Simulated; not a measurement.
**Single-point calculation of Be₃₁AlSe₃₂ (charge +1) (part 1 of 2)**

The run: single-point calculation of Be₃₁AlSe₃₂ (defect cell, 64 atoms in the cell, total charge +1). Method and program: DFT, HSE06, PAW, plane waves (unnamed code).

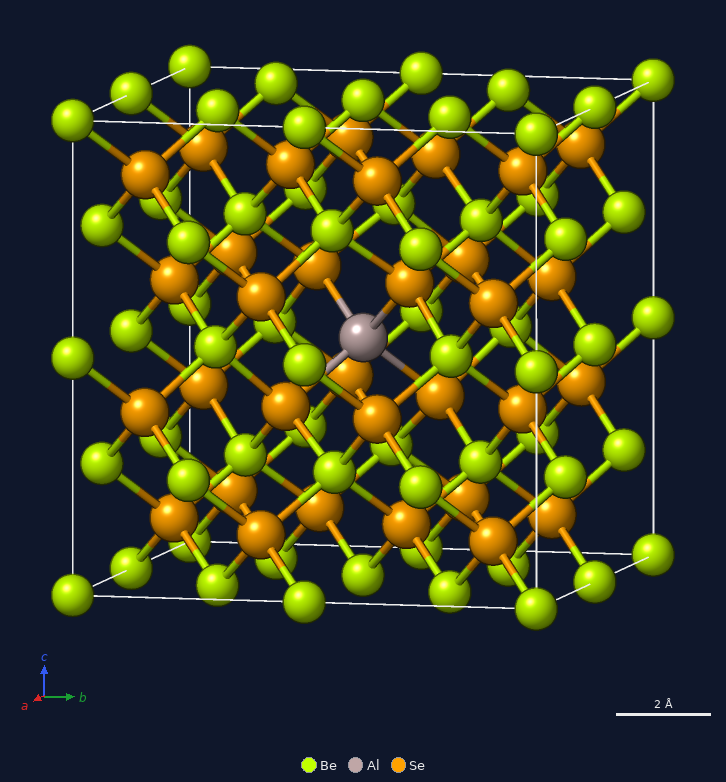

The structure as given in the input (ball-and-stick view of the cell of the calculation, seen slightly off an axis).

**Results in brief**

```json
{"quantity": "outcome", "value": "converged"}
{"quantity": "electrons treated", "value": "576"}
{"quantity": "free energy", "value": "−178540.3201 eV"}
{"quantity": "Fermi energy", "value": "8.463 eV"}
{"quantity": "largest force (length of the vector)", "value": "0.165 eV/Å"}
{"quantity": "hardware", "value": "8 threads of Arm Neoverse-V1, 18 GiB of memory available, shared host"}
{"quantity": "wall time", "value": "6.7 min (CPU time 51 min)"}
{"quantity": "peak memory", "value": "6.3 GiB"}
```

**Remarks**

The k-point mesh is coarse for a cell of this size, so the results may not be converged.

**The input**
```yaml
crystal:
  lattice:
    - [10.257643, 0.000000, 0.000000]
    - [0.000000, 10.257643, 0.000000]
    - [0.000000, 0.000000, 10.257643]
  atoms:
    - { symbol: Be, position: [0.999744, 0.999501, 0.999877] }
    - { symbol: Be, position: [0.999854, 0.999570, 0.499618] }
    - { symbol: Be, position: [0.999855, 0.499319, 0.999894] }
    - { symbol: Be, position: [0.999932, 0.499538, 0.499875] }
    - { symbol: Be, position: [0.499543, 0.999583, 0.999842] }
    - { symbol: Be, position: [0.499749, 0.999635, 0.499832] }
    - { symbol: Be, position: [0.499735, 0.499546, 0.999927] }
    - { symbol: Be, position: [0.249108, 0.248855, 0.999765] }
    - { symbol: Be, position: [0.245580, 0.245299, 0.496999] }
    - { symbol: Be, position: [0.249272, 0.750035, 0.999763] }
    - { symbol: Be, position: [0.245896, 0.753566, 0.502379] }
    - { symbol: Be, position: [0.750244, 0.249057, 0.999775] }
    - { symbol: Be, position: [0.753881, 0.245565, 0.502380] }
    - { symbol: Be, position: [0.750397, 0.750168, 0.000186] }
    - { symbol: Be, position: [0.754268, 0.754031, 0.497532] }
    - { symbol: Be, position: [0.249103, 0.999428, 0.249168] }
    - { symbol: Be, position: [0.249288, 0.999497, 0.750291] }
    - { symbol: Be, position: [0.245485, 0.496675, 0.245542] }
    - { symbol: Be, position: [0.245901, 0.502059, 0.753838] }
    - { symbol: Be, position: [0.750192, 0.999489, 0.249313] }
    - { symbol: Be, position: [0.750365, 0.999961, 0.750425] }
    - { symbol: Be, position: [0.753832, 0.502094, 0.245860] }
    - { symbol: Be, position: [0.754243, 0.497214, 0.754322] }
    - { symbol: Be, position: [0.999721, 0.248917, 0.249248] }
    - { symbol: Be, position: [0.999739, 0.249074, 0.750361] }
    - { symbol: Be, position: [0.999713, 0.750007, 0.249417] }
    - { symbol: Be, position: [0.000157, 0.750145, 0.750479] }
    - { symbol: Be, position: [0.496883, 0.245268, 0.245583] }
    - { symbol: Be, position: [0.502247, 0.245717, 0.753858] }
    - { symbol: Be, position: [0.502278, 0.753572, 0.245945] }
    - { symbol: Be, position: [0.497430, 0.754031, 0.754361] }
    - { symbol: Al, position: [0.500824, 0.500454, 0.500574] }
    - { symbol: Se, position: [0.124917, 0.124730, 0.125068] }
    - { symbol: Se, position: [0.124044, 0.123849, 0.625570] }
    - { symbol: Se, position: [0.124013, 0.625294, 0.124108] }
    - { symbol: Se, position: [0.124711, 0.625051, 0.625327] }
    - { symbol: Se, position: [0.625463, 0.123848, 0.124123] }
    - { symbol: Se, position: [0.625209, 0.124494, 0.625335] }
    - { symbol: Se, position: [0.625223, 0.625059, 0.124728] }
    - { symbol: Se, position: [0.634285, 0.634156, 0.634466] }
    - { symbol: Se, position: [0.374788, 0.374617, 0.124424] }
    - { symbol: Se, position: [0.366696, 0.366553, 0.632796] }
    - { symbol: Se, position: [0.374796, 0.875830, 0.124233] }
    - { symbol: Se, position: [0.375057, 0.875491, 0.625395] }
    - { symbol: Se, position: [0.876003, 0.374588, 0.124236] }
    - { symbol: Se, position: [0.875734, 0.374838, 0.625392] }
    - { symbol: Se, position: [0.875262, 0.875067, 0.125257] }
    - { symbol: Se, position: [0.876383, 0.876155, 0.625883] }
    - { symbol: Se, position: [0.374819, 0.124127, 0.374924] }
    - { symbol: Se, position: [0.374755, 0.123916, 0.876113] }
    - { symbol: Se, position: [0.366609, 0.632546, 0.366779] }
    - { symbol: Se, position: [0.375011, 0.625072, 0.875792] }
    - { symbol: Se, position: [0.876049, 0.123915, 0.374834] }
    - { symbol: Se, position: [0.875265, 0.124937, 0.875374] }
    - { symbol: Se, position: [0.875756, 0.625072, 0.375145] }
    - { symbol: Se, position: [0.876353, 0.625577, 0.876461] }
    - { symbol: Se, position: [0.124380, 0.374641, 0.374958] }
    - { symbol: Se, position: [0.124155, 0.374568, 0.876115] }
    - { symbol: Se, position: [0.124159, 0.875816, 0.374867] }
    - { symbol: Se, position: [0.125152, 0.875064, 0.875379] }
    - { symbol: Se, position: [0.632800, 0.366399, 0.366704] }
    - { symbol: Se, position: [0.625258, 0.374860, 0.875832] }
    - { symbol: Se, position: [0.625272, 0.875575, 0.375155] }
    - { symbol: Se, position: [0.625817, 0.876176, 0.876441] }
  symmetry: { detect: false }
kpoints:
  mp_grid: { grid: [1, 1, 1], shift: [0.25, 0.25, 0.25] }
hamiltonian:
  xc: hse06
total_charge: 1
scf:
  occupations: { method: fermi_dirac, width: 0.01 }
output:
  forces: true
  eigenvalues: true
  populations: true
  charged_corrections: { epsilon: 7 }
  eigenstates: { kpoints: [[0.25, 0.25, 0.25]], e_range: [-6.0, 6.0], localisation: true }
```

Launch command:
```bash
dft run in.yaml --threads 8 --pin off --max-ram 17100MiB --runs-dir r --events-out ev --progress --plain
```

**Output**
```
Pseudopotentials: kind: paw
Functional definition: HSE06
  parameter a = 0.25
  parameter omega = 0.11/bohr
  exchange = pbe_x - a*pbe_x_sr(omega) + a*exact_x_sr(omega)
  correlation = pbe_c
Crystal: 64 atoms, lattice volume = 1079.301 Å³
Basis set: ecut = 420 eV, 21079 PW (Γ), exchange–correlation on 144×144×144 points (8 copies of the dense FFT grid, shifted against one another)
Bands: 352, of which v1, the nominal top of the filled ones, is band 288 counted from 1 (287 counted from 0)
Symmetry: 1 space group operations
k-points: 1
Non-local potential: Be, projectors of the file, l = 0: 2, l = 1: 2, l = 2: 1
Non-local potential: Al, projectors of the file, l = 0: 2, l = 1: 2, l = 2: 1
Non-local potential: Se, projectors of the file, l = 0: 2, l = 1: 2, l = 2: 3, l = 3: 1
PAW form: soft (Blöchl's): semilocal exchange-correlation on the pseudo side does not see the compensation charge
PAW frozen core: Be, regenerated for the run's functional, and the local potential with it (the file was generated under x = pbe(κ = 0.804, μ = 0.2195149727645171), c = pbe(β = 0.06672455060314922))
PAW frozen core: Al, regenerated for the run's functional, and the local potential with it (the file was generated under x = pbe(κ = 0.804, μ = 0.2195149727645171), c = pbe(β = 0.06672455060314922))
PAW frozen core: Se, regenerated for the run's functional, and the local potential with it (the file was generated under x = pbe(κ = 0.804, μ = 0.2195149727645171), c = pbe(β = 0.06672455060314922))
PAW one-centre angular grid: Be, 110 points (default); XC on 64 Gauss nodes
PAW one-centre angular grid: Al, 110 points (default); XC on 64 Gauss nodes
PAW one-centre angular grid: Se, 590 points (default); XC on 64 Gauss nodes
Initial density: superposition of atomic densities (neutral atoms scaled as one to the charged cell's electrons: chi_scale 0, normalization atom), corrected by the library's trained network
Initial wavefunctions: pseudopotential atomic-orbital guess
Functional: x = pbe(κ = 0.804, μ = 0.2195149727645171), c = pbe(β = 0.06672455060314922), warm-up for x = pbe(κ = 0.804, μ = 0.2195149727645171) + 0.25 (exact − pbe) at short range (hse, ω = 0.20786987370883472 Å⁻¹), c = pbe(β = 0.06672455060314922); HSE06 as pw.x's `hse` composes it (authors' and Libxc's form: `xc: wpbeh`)
SCF iter   1: F=—  HF=-178482.481273 eV  |F-HF|=—  |Δ(HF+E_count)|=         —  Δρ=4.29e-3  dr2=2.19e-1  ethr=1.77e-3  ⟨swp⟩=14.0  Hψ=1596  notcnv=0
preconditioner: auto → none  [insulator: Δε(μ)=3.393 eV  Ē_g=10.613 eV  σ=0.010 eV  W_gap=1.00  n_scr=256 (ndim 8)  ℏωp=18.1 eV  f_vac=0.008  D(μ)=0.00/eV (n_scr^D=0)]
SCF iter   2: F=—  HF=-178482.395114 eV  |F-HF|=—  |Δ(HF+E_count)|=   8.62e-2  Δρ=2.11e-3  dr2=4.30e-2  ethr=3.81e-5  ⟨swp⟩=15.0  Hψ=1207  notcnv=0  defer=6
SCF iter   3: F=—  HF=-178482.389077 eV  |F-HF|=—  |Δ(HF+E_count)|=   6.04e-3  Δρ=1.15e-3  dr2=4.33e-2  ethr=7.47e-6  ⟨swp⟩=9.0  Hψ=1073  notcnv=0  defer=29
iter 4 solved again at ethr=4.09e-7 eV; its pass at ethr=7.47e-6 eV (dr2=2.35e-3 eV) is discarded
SCF iter   4: F=—  HF=-178482.379293 eV  |F-HF|=—  |Δ(HF+E_count)|=   9.78e-3  Δρ=5.88e-4  dr2=2.66e-3  ethr=4.09e-7  ⟨swp⟩=10.0  Hψ=1898  notcnv=0  defer=6
SCF iter   5: F=-178482.378237 eV  HF=-178482.378597 eV  |F-HF|=3.60e-4  |Δ(HF+E_count)|=   6.95e-4  Δρ=1.57e-4  dr2=4.51e-4  ethr=4.09e-7  ⟨swp⟩=7.0  Hψ=872  notcnv=0  defer=6
SCF 1 stopped early in 5 iterations: F = -178482.378237 eV  dr2 = 4.51e-4
  greatest PAW one-centre occupation: 1.000 electrons in one spin orbital (limit 2), on the Se atom at site 60 (counted from 0), in its partial waves of l = 2
Initial density: handed on by an earlier stage of this run
Initial wavefunctions: those handed on with the density
Functional: x = pbe(κ = 0.804, μ = 0.2195149727645171) + 0.25 (exact − pbe) at short range (hse, ω = 0.20786987370883472 Å⁻¹), c = pbe(β = 0.06672455060314922); HSE06 as pw.x's `hse` composes it (authors' and Libxc's form: `xc: wpbeh`)
Exchange kernel: α = 0.2500, screened, ω = 0.2079 Å⁻¹, Wigner–Seitz truncation, v(0) = 917.9080 eV·Å³, q-mesh 1×1×1, nearest image of the exchange supercell L = 10.26 Å, pair-density grid 40×40×40, without the augmentation charges, whose exchange is taken in its separable form (sized by the pseudopotential files, 72×72×72 at the most)
Frozen-core exchange: fock
SCF iter   1: F=—  HF=-178540.388906 eV  |F-HF|=—  |Δ(HF+E_count)|=         —  Δρ=3.42e-3  dr2=1.21e-1  ethr=7.82e-7  ⟨swp⟩=15.0  Hψ=1692  notcnv=0
preconditioner: auto → none  [insulator: Δε(μ)=4.230 eV  Ē_g=12.092 eV  σ=0.010 eV  W_gap=1.00  n_scr=256 (ndim 8)  ℏωp=18.1 eV  f_vac=0.009  D(μ)=0.00/eV (n_scr^D=0)]
SCF iter   2: F=—  HF=-178540.217213 eV  |F-HF|=—  |Δ(HF+E_count)|=   1.72e-1  Δρ=1.94e-3  dr2=2.92e-2  ethr=7.82e-7  ⟨swp⟩=4.0  Hψ=1368  notcnv=0
SCF iter   3: F=—  HF=-178540.212861 eV  |F-HF|=—  |Δ(HF+E_count)|=   4.35e-3  Δρ=7.48e-4  dr2=1.04e-2  ethr=7.82e-7  ⟨swp⟩=4.0  Hψ=899  notcnv=0
SCF iter   4: F=—  HF=-178540.318050 eV  |F-HF|=—  |Δ(HF+E_count)|=   1.05e-1  Δρ=5.53e-4  dr2=6.69e-3  ethr=7.82e-7  ⟨swp⟩=5.0  Hψ=1364  notcnv=0
SCF iter   5: F=—  HF=-178540.316512 eV  |F-HF|=—  |Δ(HF+E_count)|=   1.54e-3  Δρ=1.53e-4  dr2=2.23e-3  ethr=7.82e-7  ⟨swp⟩=4.0  Hψ=951  notcnv=0
SCF iter   6: F=—  HF=-178540.315978 eV  |F-HF|=—  |Δ(HF+E_count)|=   5.35e-4  Δρ=5.75e-5  dr2=1.51e-4  ethr=3.81e-7  ⟨swp⟩=6.0  Hψ=846  notcnv=0
SCF iter   7: F=—  HF=-178540.317191 eV  |F-HF|=—  |Δ(HF+E_count)|=   1.21e-3  Δρ=5.74e-5  dr2=9.34e-5  ethr=9.18e-9  ⟨swp⟩=5.0  Hψ=1221  notcnv=0
SCF iter   8: F=-178540.317168 eV  HF=-178540.317171 eV  |F-HF|=2.47e-6  |Δ(HF+E_count)|=   2.03e-5  Δρ=1.27e-5  dr2=9.09e-6  ethr=9.18e-9  ⟨swp⟩=3.0  Hψ=736  notcnv=0
SCF 2 stopped early in 8 iterations: F = -178540.317168 eV  dr2 = 9.09e-6
  Residual-converged pass: ⟨swp⟩=4.0  Hψ=1054  notcnv=0  max |occ|·‖R‖ = 3.9e-6 eV (tolerance 6.7e-6 eV)  dr2=9.29e-6  dr2_onsite=1.25e-7  max |Δocc| = 0.0e0
hybrid outer 1: dexx = +1.137e-1 eV, tail = 4.84e-4 eV
SCF iter   1: F=—  HF=-178540.320097 eV  |F-HF|=—  |Δ(HF+E_count)|=         —  Δρ=4.35e-5  dr2=1.38e-5  ethr=4.20e-7  ⟨swp⟩=19.0  Hψ=883  notcnv=0
preconditioner: auto → none  [insulator: Δε(μ)=4.232 eV  Ē_g=12.081 eV  σ=0.010 eV  W_gap=1.00  n_scr=256 (ndim 8)  ℏωp=18.1 eV  f_vac=0.009  D(μ)=0.00/eV (n_scr^D=0)]
SCF iter   2: F=—  HF=-178540.320105 eV  |F-HF|=—  |Δ(HF+E_count)|=   8.62e-6  Δρ=1.26e-5  dr2=1.77e-6  ethr=1.74e-9  ⟨swp⟩=4.0  Hψ=1135  notcnv=0
SCF iter   3: F=—  HF=-178540.320111 eV  |F-HF|=—  |Δ(HF+E_count)|=   5.37e-6  Δρ=8.73e-6  dr2=6.36e-7  ethr=1.88e-10  ⟨swp⟩=5.0  Hψ=1031  notcnv=0  defer=3
SCF iter   4: F=—  HF=-178540.320110 eV  |F-HF|=—  |Δ(HF+E_count)|=   9.13e-8  Δρ=2.00e-6  dr2=5.45e-8  ethr=9.99e-11  ⟨swp⟩=4.0  Hψ=775  notcnv=0  defer=3
SCF iter   5: F=—  HF=-178540.320110 eV  |F-HF|=—  |Δ(HF+E_count)|=   1.27e-8  Δρ=8.68e-7  dr2=2.51e-8  ethr=8.73e-12  ⟨swp⟩=5.0  Hψ=810  notcnv=0  defer=3
SCF iter   6: F=-178540.320110 eV  HF=-178540.320110 eV  |F-HF|=9.90e-10  |Δ(HF+E_count)|=   6.00e-9  Δρ=2.59e-7  dr2=5.15e-9  ethr=3.63e-12  ⟨swp⟩=4.0  Hψ=680  notcnv=0
SCF 3 converged in 6 iterations: F = -178540.320110 eV  dr2 = 5.15e-9
  Residual-converged pass: ⟨swp⟩=3.0  Hψ=745  notcnv=0  max |occ|·‖R‖ = 2.2e-6 eV (tolerance 2.5e-6 eV)  dr2=5.16e-9  dr2_onsite=3.60e-10  max |Δocc| = 0.0e0
  greatest PAW one-centre occupation: 1.000 electrons in one spin orbital (limit 2), on the Se atom at site 41 (counted from 0), in its partial waves of l = 2
```
